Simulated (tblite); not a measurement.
# Molecular dynamics, with input and output: C6H12O2 (part 1 of 4)

The run: molecular dynamics of C6H12O2 (propyl propionate), SMILES CCCOC(=O)CC. Method and program: GFN2-xTB Langevin dynamics, gas phase (tblite 0.8.0).

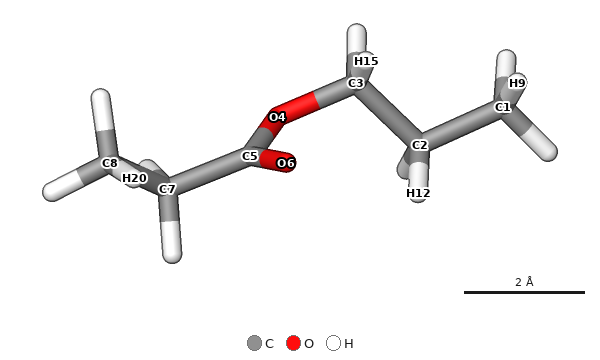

*The starting structure (stick view, seen at a tilt; atoms are numbered from 1 in the order of the input).*

Input file:
```
{"job": {"kind": "md", "xc": "GFN2-xTB", "basis": "xTB", "temperature": 400, "steps": 2000, "every": 50}, "charge": 0, "multiplicity": 1}
C     -3.418230     0.145475    -0.662447
C     -2.033271    -0.451290    -0.454115
C     -1.157182     0.467406     0.393931
O      0.107613    -0.132831     0.675174
C      1.074102     0.015360    -0.236802
O      0.949317     0.641593    -1.255817
C      2.337796    -0.697374     0.191530
C      3.530827     0.254019     0.143394
H     -3.346881     1.107358    -1.164214
H     -4.023917    -0.517098    -1.274924
H     -3.921752     0.291089     0.290659
H     -1.547135    -0.604186    -1.419522
H     -2.113354    -1.419793     0.044221
H     -1.613929     0.651737     1.369059
H     -0.993409     1.417165    -0.126408
H      2.501252    -1.521005    -0.507297
H      2.194435    -1.104969     1.191652
H      3.421871     1.039658     0.887709
H      4.452835    -0.286933     0.340504
H      3.593863     0.715297    -0.839020
```

The first line tells a small driver script what to run in tblite; the rest is the geometry in Å.

Run on 1 CPU thread, shared host.

Run as:
```bash
OMP_NUM_THREADS=1 python <driver script> task.json out
```

What the program printed:
```
t/fs     T/K      E/eV
    0.0   328.5   -737.86449
   25.0   222.8   -737.24902
   50.0   223.7   -737.22625
   75.0   278.0   -737.31799
  100.0   304.4   -737.19451
  125.0   207.6   -736.98313
  150.0   260.6   -737.13896
  175.0   369.7   -737.25425
  200.0   314.7   -737.17568
  225.0   258.4   -737.05142
  250.0   248.7   -737.15073
  275.0   310.6   -737.13935
  300.0   284.9   -737.06875
  325.0   310.1   -737.25514
  350.0   322.1   -737.15841
  375.0   296.9   -736.86793
  400.0   417.7   -736.95042
  425.0   345.4   -736.72990
  450.0   371.2   -736.78089
  475.0   435.9   -737.15481
  500.0   387.1   -736.98904
  525.0   349.4   -737.07300
  550.0   358.4   -737.07148
  575.0   303.1   -737.09757
  600.0   349.6   -736.96503
  625.0   383.0   -736.97917
  650.0   289.5   -736.93818
  675.0   399.3   -737.07595
  700.0   279.3   -737.02217
  725.0   367.1   -737.14556
  750.0   412.1   -737.18821
  775.0   336.4   -737.14332
  800.0   369.5   -737.10929
  825.0   343.5   -737.01465
  850.0   360.8   -737.11812
  875.0   337.2   -737.03478
  900.0   308.4   -737.13922
  925.0   300.4   -737.17328
  950.0   312.4   -736.86871
  975.0   347.4   -737.20896
 1000.0   311.7   -737.10819
```

Trajectory as extended XYZ (Å, eV, eV/Å), 40 of the 41 frames kept, from step=0 to step=40:
```
20
Properties=species:S:1:pos:R:3:forces:R:3 step=0 time_fs=0.0 energy=-737.86449 temperature=328.5
C    -3.4182    0.1455   -0.6624   -0.0028   0.0059  -0.0030
C    -2.0333   -0.4513   -0.4541   -0.0018  -0.0009  -0.0013
C    -1.1572    0.4674    0.3939   -0.0044  -0.0017  -0.0025
O     0.1076   -0.1328    0.6752   -0.0033   0.0035   0.0004
C     1.0741    0.0154   -0.2368   -0.0023  -0.0017  -0.0033
O     0.9493    0.6416   -1.2558   -0.0042   0.0055  -0.0018
C     2.3378   -0.6974    0.1915    0.0051   0.0004   0.0028
C     3.5308    0.2540    0.1434    0.0024   0.0008   0.0009
H    -3.3469    1.1074   -1.1642    0.0039   0.0039  -0.0018
H    -4.0239   -0.5171   -1.2749   -0.0030  -0.0017   0.0030
H    -3.9218    0.2911    0.2907    0.0022  -0.0027   0.0021
H    -1.5471   -0.6042   -1.4195    0.0065   0.0012   0.0038
H    -2.1134   -1.4198    0.0442    0.0000  -0.0001   0.0009
H    -1.6139    0.6517    1.3691    0.0021  -0.0055  -0.0036
H    -0.9934    1.4172   -0.1264    0.0001  -0.0046   0.0033
H     2.5013   -1.5210   -0.5073   -0.0017   0.0002   0.0022
H     2.1944   -1.1050    1.1917   -0.0024  -0.0007   0.0020
H     3.4219    1.0397    0.8877    0.0024  -0.0044  -0.0071
H     4.4528   -0.2869    0.3405   -0.0010   0.0068  -0.0001
H     3.5939    0.7153   -0.8390    0.0022  -0.0042   0.0031
20
Properties=species:S:1:pos:R:3:forces:R:3 step=1 time_fs=25.0 energy=-737.24902 temperature=222.8
C    -3.4252    0.1393   -0.6112    0.2526   0.8179  -0.5901
C    -1.9686   -0.3960   -0.4336   -1.8146   1.2730  -1.2274
C    -1.2013    0.4786    0.4746    0.9769   0.8653   0.7325
O     0.0964   -0.0875    0.7297    0.4398   0.0035  -0.2745
C     1.0331    0.0158   -0.2364    0.4889  -1.2366   0.7792
O     0.9076    0.6317   -1.2572   -0.0429  -0.0446   0.0940
C     2.3547   -0.7737    0.1533   -1.2854   1.8075   0.3912
C     3.4177    0.3138    0.1326    0.3495   1.3733  -0.8899
H    -3.5008    1.0521   -1.2789    0.2413  -0.9455   0.9976
H    -4.1155   -0.5921   -1.0116    0.2973  -0.3386  -0.4343
H    -3.8398    0.3310    0.3793    0.2178   0.4638  -0.0655
H    -1.3845   -0.4421   -1.3461   -0.3649  -0.2380  -0.4098
H    -2.1262   -1.3299   -0.0126    0.2474  -1.9951   0.7308
H    -1.6743    0.6510    1.4363   -0.0100  -0.3461   0.3667
H    -1.0799    1.4632    0.0373    0.2079   0.3735  -0.3500
H     2.6766   -1.4102   -0.6470   -0.5140  -0.7617  -0.1812
H     2.2610   -1.2585    1.1540   -0.0134   0.2906  -0.9819
H     3.3837    1.0344    0.9620   -0.2067  -0.3405  -0.2693
H     4.3769   -0.1557    0.1276    0.7531  -0.2115   0.2074
H     3.3795    0.9104   -0.8499   -0.2209  -0.8102   1.3745
20
Properties=species:S:1:pos:R:3:forces:R:3 step=2 time_fs=50.0 energy=-737.22625 temperature=223.7
C    -3.4950    0.1211   -0.4869   -0.4216   0.5321   1.0436
C    -2.0003   -0.3317   -0.3913   -2.2495  -1.4287   0.5946
C    -1.1867    0.5269    0.5112   -0.3106  -0.4515   2.1112
O     0.0731   -0.0789    0.7791   -0.1799  -0.0776   0.2530
C     0.9682   -0.0165   -0.1866   -0.0906   0.3961  -0.4494
O     0.8216    0.5728   -1.2227   -0.4791   0.2436  -0.4886
C     2.2438   -0.6711    0.1629    0.5297   1.2567  -0.0480
C     3.3077    0.4275    0.1739    1.7065   0.2161   0.6430
H    -3.4522    1.0693   -1.0344   -0.3565  -0.0163   0.4464
H    -4.2010   -0.5092   -1.0264    0.7347  -0.4194  -0.3218
H    -4.0733    0.2417    0.5079    1.4991   0.1244  -1.1815
H    -1.5970   -0.2700   -1.3651    0.4379  -0.1515  -1.1349
H    -1.9397   -1.3984   -0.0269   -0.0564   0.9289  -0.3132
H    -1.6372    0.5772    1.5236   -0.0547  -0.0376  -0.2926
H    -1.0600    1.5283    0.1872    0.2098   0.9477  -0.7203
H     2.4702   -1.3682   -0.6100    0.2174  -0.7850  -0.2815
H     2.2182   -1.0305    1.1624   -0.1548  -0.9423   0.5417
H     3.2524    0.9776    1.1397   -0.0517  -0.1761  -0.6895
H     4.2944   -0.1181    0.1995   -0.7157   0.8277  -0.2292
H     3.3034    1.1837   -0.6472   -0.2139  -0.9872   0.5170
20
Properties=species:S:1:pos:R:3:forces:R:3 step=3 time_fs=75.0 energy=-737.31799 temperature=278.0
C    -3.5319    0.1256   -0.3604   -0.8368  -0.6089   0.2848
C    -2.0585   -0.2994   -0.3832   -0.6858  -0.7871  -0.2128
C    -1.2667    0.5298    0.5911    1.2221   1.0857   0.9596
O     0.0864    0.0240    0.8432   -1.2408  -0.2272  -0.1557
C     0.9035    0.0540   -0.1871    0.9934   0.8830  -0.4049
O     0.6432    0.6359   -1.2257    0.6267  -0.9165   0.7839
C     2.2636   -0.6155    0.2080   -0.6601   2.2321  -0.9654
C     3.3683    0.4802    0.2697    0.0612  -1.0972   0.3830
H    -3.6010    1.1529   -0.6281   -0.0996   0.9501   0.2520
H    -4.1863   -0.3682   -1.0805    0.5641  -0.3992  -0.3401
H    -4.0780   -0.0965    0.5963    1.0178   0.5036  -0.4999
H    -1.5955   -0.1793   -1.3925   -0.5482  -0.1415   0.6804
H    -2.0546   -1.3686   -0.0952    0.4101   0.3977  -0.1384
H    -1.6411    0.6109    1.6209   -0.4221  -0.3688  -0.3070
H    -1.1493    1.5856    0.2397   -0.1094  -0.6473  -0.1037
H     2.5071   -1.1577   -0.6784    0.1490  -1.2519  -0.0183
H     2.0942   -1.0757    1.1702    0.3026  -0.5304  -0.2445
H     3.2468    1.0338    1.1652   -0.0208   0.5631   0.9114
H     4.3914    0.0565    0.2703   -0.6828   0.0304  -0.0846
H     3.2663    1.1625   -0.5392   -0.0406   0.3302  -0.7798
20
Properties=species:S:1:pos:R:3:forces:R:3 step=4 time_fs=100.0 energy=-737.19451 temperature=304.4
C    -3.5127    0.0800   -0.2657   -0.1447   1.1364  -2.1786
C    -2.0534   -0.2840   -0.3328    0.4949   0.7672   0.6339
C    -1.2873    0.5368    0.7365    1.4739   1.4323  -1.8648
O     0.0697    0.0717    0.9313   -0.0790  -0.0030  -1.1289
C     0.8897    0.1427   -0.1552   -0.4249   0.1939  -0.8495
O     0.6000    0.6096   -1.2433    0.0639  -0.3130   1.4467
C     2.2077   -0.5234    0.1692    0.0957   1.0744   0.5373
C     3.3306    0.5344    0.3122   -0.3544  -0.8254  -0.2939
H    -3.8087    1.1151   -0.4556    0.7948   0.2853   0.1701
H    -4.0682   -0.4207   -1.0247   -0.2384  -0.8339  -0.8234
H    -3.9584   -0.1901    0.6122   -0.8094  -0.7009   2.5354
H    -1.6140   -0.1620   -1.3483   -0.3140   0.0301   0.8296
H    -1.9736   -1.3065    0.0003    0.1628  -0.5793  -0.2272
H    -1.7314    0.5381    1.7032   -0.4418  -0.2041   0.6091
H    -1.1403    1.6182    0.3863   -0.5882  -1.0629   0.3052
H     2.5236   -1.1005   -0.6810   -0.2901  -0.9639   0.1430
H     1.9572   -0.9627    1.1401    0.7871  -0.6794  -0.3881
H     2.9390    1.2707    0.9568    0.0324   1.1084   0.6845
H     4.2704    0.1482    0.6925   -0.1803  -0.3034   0.2138
H     3.5424    0.9277   -0.6641   -0.0405   0.4411  -0.3542
20
Properties=species:S:1:pos:R:3:forces:R:3 step=5 time_fs=125.0 energy=-736.98313 temperature=207.6
C    -3.5116    0.0208   -0.1723   -2.6373   1.8122  -1.5425
C    -2.0701   -0.2626   -0.1590    0.6241   2.2806  -0.1258
C    -1.3117    0.5324    0.9037    0.6582   0.7523  -0.7653
O    -0.0126    0.0001    0.8615    2.3039  -0.6523   1.0772
C     0.8579    0.1090   -0.1702   -1.7016   0.2639   0.1881
O     0.5464    0.6492   -1.1795   -0.3489   1.0135  -1.7102
C     2.1651   -0.4827    0.0873    0.9108  -0.1776   1.7270
C     3.1986    0.6229    0.3502    0.5614  -0.0429   0.8774
H    -3.7205    1.0827   -0.5532    0.6155  -1.0294   0.4407
H    -3.9774   -0.5795   -0.9744   -0.0831  -0.1051   0.6847
H    -4.1194    0.0179    0.7432    0.6624  -0.7171  -0.0946
H    -1.6453    0.0555   -1.1205   -0.1438  -0.1749   0.0097
H    -1.7891   -1.2592   -0.0018   -0.0315  -1.6007   0.2762
H    -1.6204    0.2551    1.8958   -0.4652   0.1703   0.5245
H    -1.2198    1.6672    0.8052   -0.5823  -1.2767  -0.2105
H     2.5775   -1.0373   -0.7390   -0.4164  -0.6055  -0.1055
H     2.0222   -1.0298    1.0440    0.4209  -0.2471  -0.7206
H     2.7349    1.4337    0.9550    0.5693  -0.3650  -0.6850
H     4.0017    0.1568    0.9528   -0.3086   0.3911  -0.1186
H     3.6988    0.9551   -0.5665   -0.6079   0.3103   0.2730
20
Properties=species:S:1:pos:R:3:forces:R:3 step=6 time_fs=150.0 energy=-737.13896 temperature=260.6
C    -3.6011    0.0512   -0.0413   -1.8420  -0.5693   1.6080
C    -2.1376   -0.2657   -0.0844    1.2436  -0.8219   0.7609
C    -1.2679    0.3976    1.0156   -0.6310  -0.4219   0.7956
O     0.0837   -0.0370    0.9421    0.4538  -0.5819  -0.7698
C     0.7967    0.0888   -0.2119    1.1309  -0.4791   1.3577
O     0.4936    0.6951   -1.1892   -0.6267   0.3278  -0.5415
C     2.1829   -0.5542    0.0047    0.6619   0.4636  -0.8582
C     3.1810    0.6016    0.4056   -1.2055  -0.6766   0.2204
H    -3.9541    0.9968   -0.3760    0.5113   1.0568  -0.5135
H    -4.1965   -0.6640   -0.6643    0.5944   0.2398   0.8321
H    -3.9966    0.0587    1.0718    0.7532  -0.5834  -1.9503
H    -1.5885   -0.0342   -1.0053   -0.7712   0.0221  -0.1432
H    -2.0284   -1.3668    0.0936   -0.0621   0.6414  -0.2321
H    -1.6195    0.1199    2.0778    0.4800   0.3496  -1.4441
H    -1.2363    1.4709    0.9122   -0.3930   0.5732  -0.0378
H     2.5984   -1.0336   -0.9171   -0.6883   0.3988   0.4926
H     2.0603   -1.3237    0.7512    0.2477   0.0021   0.4258
H     2.6105    1.1218    1.2119    1.0961   0.0170  -0.5364
H     4.1615    0.2166    0.7389   -0.7437   0.1582  -0.0104
H     3.3442    1.2388   -0.4761   -0.2094  -0.1163   0.5442
20
Properties=species:S:1:pos:R:3:forces:R:3 step=7 time_fs=175.0 energy=-737.25425 temperature=369.7
C    -3.6289    0.1775    0.1096    1.4509   2.0499   1.9177
C    -2.2047   -0.3548   -0.0351    0.6631  -0.2678   0.1308
C    -1.2618    0.3090    0.9605   -0.3339  -0.3004   2.5039
O     0.1380   -0.0571    0.9552   -0.9624  -0.1016  -0.2735
C     0.8377    0.1343   -0.1527   -0.3045  -0.2763  -1.3524
O     0.4335    0.6950   -1.1588    0.4201  -0.3760   1.2393
C     2.1826   -0.5679   -0.0600    0.5248   0.3207  -2.1556
C     3.2201    0.4879    0.4208   -1.0991  -0.6631  -1.3448
H    -3.6460    1.2681   -0.0367    0.2288  -0.1607  -0.6087
H    -4.3425   -0.2435   -0.5057   -1.0712  -1.0625  -1.1308
H    -3.9495    0.1687    1.1620    0.0314  -0.8062  -0.1718
H    -1.7291   -0.1101   -0.9829   -0.5573  -0.2206  -0.4627
H    -2.1596   -1.4352    0.1404   -0.1711   0.0726  -0.2253
H    -1.5682    0.0201    2.0474    0.3850   0.5456  -1.5187
H    -1.3521    1.3822    0.8483    0.1111   0.3860   0.0207
H     2.4044   -0.9433   -1.1212   -0.0814   0.6326   1.2122
H     2.1299   -1.4583    0.5532    0.0312   0.1857   0.4412
H     2.8454    0.7088    1.3725    0.0833   0.7121   1.5439
H     4.1959    0.0653    0.4452    0.6602  -0.1791   0.0848
H     3.2027    1.3905   -0.2081   -0.0088  -0.4911   0.1500
20
Properties=species:S:1:pos:R:3:forces:R:3 step=8 time_fs=200.0 energy=-737.17568 temperature=314.7
C    -3.6278    0.1969    0.3178    0.9881   0.6509  -2.6438
C    -2.2448   -0.4476    0.0676   -0.9705   3.3335  -1.0634
C    -1.2884    0.3269    0.9205    0.3555  -1.3138   2.1642
O     0.0580   -0.1436    0.8663   -0.1984  -0.5417   1.0121
C     0.8142    0.1052   -0.1941   -0.7663  -0.4058   1.3836
O     0.3977    0.7893   -1.0647    0.1136   1.0310  -1.9218
C     2.1356   -0.5447   -0.0518    0.7119  -1.2852   0.2614
C     3.2019    0.4030    0.4946    0.1085  -0.3682  -1.1162
H    -3.4783    1.2972    0.2043   -0.5008  -0.8141  -0.0974
H    -4.3559   -0.1837   -0.4132    0.2577   0.3313   0.1837
H    -3.9794    0.0113    1.2547   -0.8791  -0.5374   2.5532
H    -2.0076   -0.1510   -0.9501    0.1619  -0.6709  -0.4393
H    -2.2221   -1.4550    0.2476    0.0801  -2.3229   0.2845
H    -1.5563    0.0934    1.9874    0.2155   0.4884  -0.5176
H    -1.3768    1.3753    0.7478    0.2644   0.7810  -0.2578
H     2.4021   -0.9132   -1.0415    0.2211   0.1630  -0.1940
H     2.1688   -1.4489    0.6261   -0.6730   0.8922  -0.5865
H     3.1397    0.4657    1.5496   -0.2432   0.3056   0.9356
H     4.1180   -0.1346    0.2616    0.4408   0.6711  -0.0422
H     3.1233    1.3954    0.0360    0.3121  -0.3880   0.1016
20
Properties=species:S:1:pos:R:3:forces:R:3 step=9 time_fs=225.0 energy=-737.05142 temperature=258.4
C    -3.7032    0.1263    0.5138   -1.0540  -2.0036   0.0213
C    -2.3098   -0.3489    0.1719   -0.0087   0.3982  -1.3894
C    -1.2688    0.4352    0.9620    0.5948  -0.6963  -1.3420
O     0.0006   -0.2803    0.9297   -0.0445   2.1787  -1.7233
C     0.7687    0.1437   -0.1543   -0.9298  -0.1561  -0.2592
O     0.4190    0.9007   -1.0626    0.5768  -1.5854   2.4252
C     2.1125   -0.5431   -0.0870   -0.2679  -0.5915   2.9852
C     3.1480    0.4033    0.5194   -1.4762   0.1645   1.8399
H    -3.8044    1.1803    0.5038   -0.2391   0.7599   0.0403
H    -4.4441   -0.3698   -0.1862    0.7371   0.8117   0.6758
H    -3.9040   -0.3294    1.5141   -0.2143   0.8761  -0.5378
H    -2.0741   -0.2445   -0.9210   -0.2646  -0.1155   0.8151
H    -2.3678   -1.3986    0.4200    0.8452  -0.3718   0.0226
H    -1.6374    0.5464    1.9378    0.0603  -0.0552   1.6374
H    -1.1174    1.4407    0.5273   -0.0663  -0.3865   0.0319
H     2.3407   -0.8596   -1.0318    0.9123  -0.4943  -2.5192
H     2.1201   -1.4587    0.5603   -0.6179   0.6303  -0.3781
H     2.8570    0.6595    1.6139    0.3575  -0.3337  -1.7611
H     4.1367    0.0177    0.5537    0.6257  -0.3839  -0.2245
H     3.0596    1.2610   -0.0840    0.4736   1.3543  -0.3602
20
Properties=species:S:1:pos:R:3:forces:R:3 step=10 time_fs=250.0 energy=-737.15073 temperature=248.7
C    -3.7764    0.0280    0.6626    1.1171  -0.5414   1.9384
C    -2.3553   -0.3321    0.2295   -0.2274  -1.3417  -1.0874
C    -1.2560    0.5031    0.9529   -0.8850  -1.0042  -0.5925
O     0.0118   -0.1478    0.9175    0.2946  -0.5098   0.0980
C     0.8085    0.0990   -0.1539   -1.6424   1.1508   0.7144
O     0.4387    0.9534   -0.9158    0.6098  -0.0541  -1.0172
C     2.1238   -0.5780   -0.1546    0.5596  -0.5254   0.5292
C     3.0901    0.3390    0.6302   -2.7943   1.6775  -0.8136
H    -3.9007    1.0755    0.5054   -0.4909   0.5924   0.2593
H    -4.5351   -0.5412    0.1718   -0.2158  -0.2110  -0.5386
H    -3.8221   -0.2839    1.7597   -0.2713   0.8842  -1.1616
H    -2.2585   -0.1340   -0.8724    0.0491  -0.3926   0.8405
H    -2.3309   -1.4757    0.4018    0.8213   1.6897  -0.2259
H    -1.5436    0.5834    1.9841    0.1398   0.0452   0.6826
H    -1.2448    1.4930    0.4891    0.3190  -0.0619   0.0221
H     2.3759   -0.8116   -1.1876    0.4445   0.4417  -0.0366
H     2.1250   -1.5073    0.3729   -0.5180  -0.7795   0.4055
H     2.5626    0.6992    1.5378    0.2725  -0.3644  -0.3441
H     3.9958   -0.0558    0.9200    1.7231  -0.9471   0.1422
H     3.1595    1.2101   -0.0171    0.6947   0.2517   0.1851
20
Properties=species:S:1:pos:R:3:forces:R:3 step=11 time_fs=275.0 energy=-737.13935 temperature=310.6
C    -3.7745   -0.0982    0.8508    1.1890   0.2224  -2.8790
C    -2.3551   -0.4336    0.2407   -0.8728  -1.7968   0.8995
C    -1.2678    0.4545    0.9232   -2.0437   0.3625   0.1631
O     0.0000   -0.1055    0.8923    0.5228   0.2852  -0.5745
C     0.8152    0.2721   -0.1408   -0.6592  -2.0660   2.0050
O     0.5568    1.0635   -0.9609   -0.7959   1.9914  -1.6769
C     2.0351   -0.5274   -0.0462    2.1507   0.8276  -0.7971
C     3.1254    0.3351    0.6710    0.1679  -1.1123  -1.7340
H    -3.9493    0.9108    0.4140   -0.6217  -0.7131   0.8331
H    -4.4880   -0.8543    0.4896    0.1435   0.5972  -0.0640
H    -3.7679   -0.1482    1.8958    0.0764   0.3070   1.2761
H    -2.4245   -0.3979   -0.8563    0.3175   0.4560   0.4046
H    -2.2163   -1.5627    0.4627    0.4242   1.6646  -0.0774
H    -1.6016    0.4906    1.9961    0.5946   0.2147  -0.6866
H    -1.2787    1.5003    0.4819    0.0581  -1.0463   0.3822
H     2.3762   -0.7992   -1.0552    0.0329   0.2428   0.1178
H     1.9276   -1.4190    0.4971   -0.4793  -1.0603   0.8397
H     2.7498    0.6534    1.5884   -0.4745   0.3085   1.6229
H     3.9642   -0.3641    0.7993    0.0449   0.8063   0.0209
H     3.3608    1.2405    0.1023    0.2247  -0.4916  -0.0755
20
Properties=species:S:1:pos:R:3:forces:R:3 step=12 time_fs=300.0 energy=-737.06875 temperature=284.9
C    -3.7373   -0.2113    1.0314    1.0930   0.2313  -2.8825
C    -2.3391   -0.4789    0.4046   -1.4909  -1.2156   1.3748
C    -1.3557    0.4608    0.9876    1.0351   0.7224   0.1941
O    -0.0739   -0.1572    0.7879    1.5962   0.7462  -0.2611
C     0.8585    0.2866   -0.1323   -1.0239   1.1015  -0.9289
O     0.6290    1.1939   -0.9493    0.7995  -2.3978   2.2514
C     2.1753   -0.5359    0.0347   -0.3062   0.7696   0.2416
C     3.2847    0.3301    0.6980   -0.4933  -0.5416   0.5212
H    -4.0149    0.7379    0.5644   -0.6074  -0.1929   0.5592
H    -4.3273   -1.0275    0.6846   -0.9562  -0.2450  -0.1821
H    -3.7329   -0.2037    2.0709    0.1437   0.2574   1.5187
H    -2.3785   -0.6161   -0.6526   -0.0839   1.0328  -0.9427
H    -2.0465   -1.4833    0.6778    0.3107  -0.5175   0.7389
H    -1.5714    0.6340    2.0883    0.6388  -0.5834  -0.9171
H    -1.3690    1.4584    0.5520    0.0721   0.1120  -0.4126
H     2.6499   -0.8087   -0.9179   -0.7986  -0.1223   0.0403
H     1.9382   -1.4282    0.6518    0.1746   0.5840  -0.4408
H     2.9716    0.7154    1.6852    0.1884  -0.2396  -0.4943
H     4.1710   -0.3108    0.8129   -0.2837   0.3350   0.0906
H     3.5334    1.1610    0.0547   -0.0079   0.1635  -0.0688
```

The tblite run behind this (20 atoms in its input) took 41 s on one thread of Intel Xeon at 2.5 GHz, with a peak memory of 0.18 GiB. The machine was shared with other jobs, which can slow a run.
